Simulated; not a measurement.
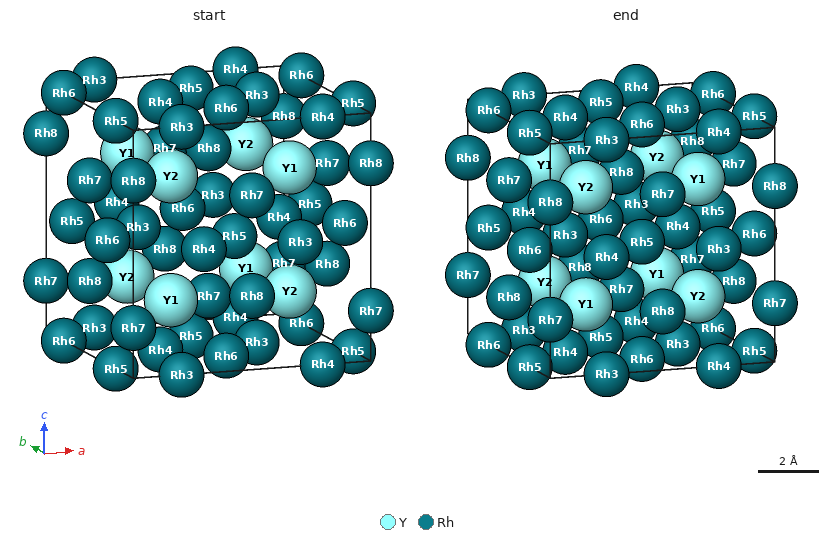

The structure of a crystal of YRh₃ (built on the random type) (coarse preliminary run) before (left) and after (right) a relaxation, at one scale.

Style: spheres-only. Shown: the conventional cell (4 times the calculation's cell), slightly off an axis. Lengths and directions refer to the drawn axes.

Case: random cell with space group Fm-3m (No. 225).

Method: DFT PBE, scalar-relativistic, plane waves, PAW.

Input
```yaml
crystal:
  lattice:
    - [0.0, 4.2797491379, 4.2797491379]
    - [4.2797491379, 0.0, 4.2797491379]
    - [4.2797491379, 4.2797491379, 0.0]
  atoms:
    - { symbol: "Y", position: [0.25, 0.25, 0.25] }
    - { symbol: "Y", position: [0.75, 0.75, 0.75] }
    - { symbol: Rh, position: [0.7971400883, 0.2028599117, 0.2028599117] }
    - { symbol: Rh, position: [0.2028599117, 0.7971400883, 0.7971400883] }
    - { symbol: Rh, position: [0.2028599117, 0.7971400883, 0.2028599117] }
    - { symbol: Rh, position: [0.7971400883, 0.2028599117, 0.7971400883] }
    - { symbol: Rh, position: [0.2028599117, 0.2028599117, 0.7971400883] }
    - { symbol: Rh, position: [0.7971400883, 0.7971400883, 0.2028599117] }
basis:
  ecutwfc: 420
kpoints:
  mp_grid: { grid: [4, 4, 4] }
hamiltonian:
  xc: pbe
scf:
  occupations: { method: gaussian, width: 0.1 }
  lower_state_search: "off"
output:
  forces: true
  stress: true
  eigenvalues: true
relax:
  adjacent_minimum: "off"
  f_tol: 0.04
  max_steps: 70
  cell: { stress_tol: 0.4 }
```

Launched with:
```bash
dft run input.yaml --threads 1 --pin off --max-ram 2560MiB --backend cpu --events-out ev --progress --plain --runs-dir out
```

> What changed between the two?

After 4 accepted moves (6 points after the start) the energy has fallen by 578 meV per atom. Largest force component: 4.5 eV/Å at the start, 0.00068 eV/Å at the end. The pressure goes from 6.11 to −0.03 GPa. The line search rejected the trial step at point 3 of the run. At 1 point the geometry stayed and the basis and grid were re-selected for the new cell (energy shift of 1.1 meV per atom at most each time). The largest moves relative to the cell, 0.38 Å, are those of Rh3, Rh4, Rh5, Rh6, Rh7 and Rh8. Rh4 goes along −a. Y stays in place. The volume changes by −15.4 %, with a = b = c 8.559 → 8.094 Å (−5.4 %). Near-neighbour distances that change, for instance: Rh3–Rh5 3.597 → 2.862 Å, Rh3–Rh5 (another image) 2.456 → 2.862 Å, Y1–Rh3 3.053 → 2.862 Å. New bonds form: Rh3–Rh5 (3.60 → 2.86 Å), Rh3–Rh6 (3.60 → 2.86 Å), Rh3–Rh7 (3.60 → 2.86 Å), Rh3–Rh8 (3.60 → 2.86 Å). The space group (tolerance 0.01 Å) goes from Fm-3m (No. 225) to Pm-3m (No. 221).

Run time: the PBE cell relaxation behind this (8 atoms in its input) needed 44 s of wall time on one thread of Arm Neoverse V2, with a peak memory of 0.47 GiB. The host was shared, and the program was a development build.
